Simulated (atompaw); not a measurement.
**Pseudopotential generation for Sm**

System: samarium (Sm, Z = 62), core [Kr], reference valence 4d10 4f6 5s2 5p6 5d0 6s1.5 6p0 (an ion of charge +0.5), valence charge 26.
Method: PAW (atompaw) potential, PBE, scalar-relativistic, made with atompaw 4.2.0.5.

### Input
```
Sm 62
GGA-PBE scalarrelativistic loggrid 2001 logderivrange -12 5 426
6 6 5 4 0 0
6 0 1.5
6 1 0
5 2 0
4 3 6
0 0 0
c
c
c
c
v
v
c
c
c
v
v
c
v
v
v
3
2.50 2.10 2.05 2.20
n
n
n
y
3.9
n
custom rrkj vanderbiltortho sinc
4 0.5 vpsmatchnc
2.00
2.50
1.80
2.50
1.05
2.50
1.45
1.45
```

The lines that ask for output files, and the closing END, are left off the end of the input.

Hardware: 1 CPU thread, shared host.

Launched with:
```bash
atompaw < Sm.input > Sm.log
```

### Log
```
 Completed calculations for Sm (AE)

 Exchange-correlation type: GGA, Perdew-Burke-Ernzerhof

 Radial integration grid is logarithmic
 r0 =   1.0892634E-04 h =   6.7534333E-03   n =      2001 rmax =   8.0000000E+01

 Scalar relativistic calculation

 AEatom converged in  32 iterations
   nz     =  62.00
   delta  =       8.684817879062E-17

 All Electron Orbital energies:
  n  l      occupancy      energy
  1  0      2.0000000E+00 -3.4311492E+03
  2  0      2.0000000E+00 -5.6085797E+02
  3  0      2.0000000E+00 -1.2304695E+02
  4  0      2.0000000E+00 -2.4620247E+01
  5  0      2.0000000E+00 -3.3957944E+00
  6  0      1.5000000E+00 -4.3536817E-01
  2  1      6.0000000E+00 -5.0029680E+02
  3  1      6.0000000E+00 -1.0411815E+02
  4  1      6.0000000E+00 -1.8401244E+01
  5  1      6.0000000E+00 -1.9227242E+00
  6  1      0.0000000E+00 -2.3329995E-01
  3  2      1.0000000E+01 -7.8505906E+01
  4  2      1.0000000E+01 -9.6794040E+00
  5  2      0.0000000E+00 -3.1706465E-01
  4  3      6.0000000E+00 -3.9487202E-01

 Total energy
   Total                    :   -20854.25113850420166

 ---
 Completed calculations for Sm (SC)

 Exchange-correlation type: GGA, Perdew-Burke-Ernzerhof

 Radial integration grid is logarithmic
 r0 =   1.0892634E-04 h =   6.7534333E-03   n =      2001 rmax =   8.0000000E+01

 Scalar relativistic calculation

 SCatom converged in   2 iterations
   nz     =  62.00
   delta  =       2.611329289516E-17

 Valence Electron Orbital energies:
  n  l      occupancy      energy
   5  0      2.0000000E+00 -3.3957944E+00
   6  0      1.5000000E+00 -4.3536817E-01
   5  1      6.0000000E+00 -1.9227242E+00
   6  1      0.0000000E+00 -2.3329995E-01
   4  2      1.0000000E+01 -9.6794040E+00
   5  2      0.0000000E+00 -3.1706465E-01
   4  3      6.0000000E+00 -3.9487202E-01

 Total energy
   Total                    :   -20854.25113849713671
   Valence                  :    -1043.52443026487276

 PAW parameters:
       lmax =            3
         rc =    2.5029578784114674
        irc =         1488
   rc_shape =    2.1141003308290651
    rc_vloc =    2.0577521596656227
    rc_core =    2.2015287215344426
   Vloc: VPS match (norm-conservation) with l= 4;e=   5.0000E-01
   Projector type: RRKJ pseudization + Vanderbilt ortho.
   Sinc^2 compensation charge shape zeroed at   2.1141E+00

 Number of basis functions     8
 No.   n  nodes  l      Energy         Cp coeff         Occ
  1    5    4    0   -0.3395794E+01 -0.3653401E+01  0.2000000E+01
  2    6    5    0   -0.4353682E+00 -0.9770567E+01  0.1500000E+01
  3    5    3    1   -0.1922724E+01 -0.4182776E+01  0.6000000E+01
  4    6    4    1   -0.2333000E+00 -0.2021062E+02  0.0000000E+00
  5    4    1    2   -0.9679404E+01 -0.1813544E+00  0.1000000E+02
  6    5    2    2   -0.3170647E+00  0.4829343E+01  0.0000000E+00
  7    4    0    3   -0.3948720E+00 -0.1883348E+01  0.6000000E+01
  8  999    1    3    0.3900000E+01  0.1378615E+01  0.0000000E+00

 Eigenvalues of overlap operator (in the basis of projectors):
    1       -1.92868748E-01
    2        2.27678493E-03
    3        9.22307814E-01
    4        1.51297130E+00
    5        3.71452260E+01
    6        5.74417929E+01
    7        1.60551803E+02
    8        1.65503055E+02

The overlap operator has at least one negative eigenvalue!
It might be not positive definite...
Program is stopping.
This probably means that your projectors are too similar
or that your PAW basis is incomplete.
Advice: try to change your input parameters (f.i. : reference energies).
```

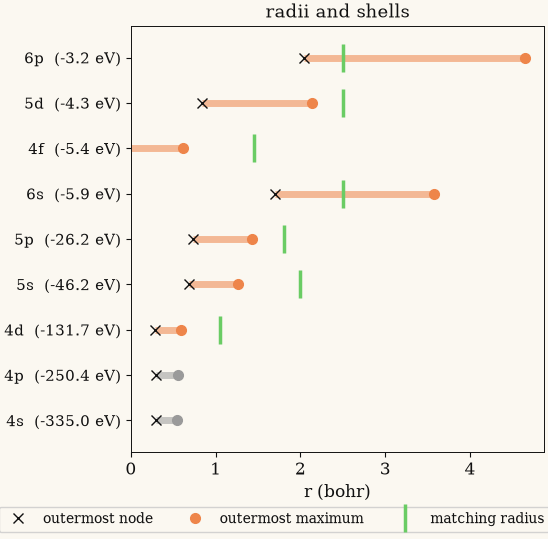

**Figure 1.** Outer shells of the all-electron reference atom: each bar runs from the outermost node (or the nucleus) to the outermost maximum of u(r); the tick is the radius chosen for the pseudo-wave. Shells without a tick have no pseudo-wave of their own. Levels, nodes and maxima are from ld1.x, scalar-relativistic.

- Radii against the shells: 4d: 1.05 bohr, outside the maximum; 5s: 2.00 bohr, outside the maximum; 5p: 1.80 bohr, outside the maximum; 6s: 2.50 bohr, between node and maximum; 4f: 1.45 bohr, outside the maximum; 5d: 2.50 bohr, outside the maximum; 6p: 2.50 bohr, between node and maximum.

### Outcome

- outcome: ended with an error
- wall time: 6.7 s

### Diagnosis

The generator stopped with the message “atompaw: The overlap operator has at least one negative eigenvalue!”. In words: the overlap operator built from these waves and projectors is not positive definite.
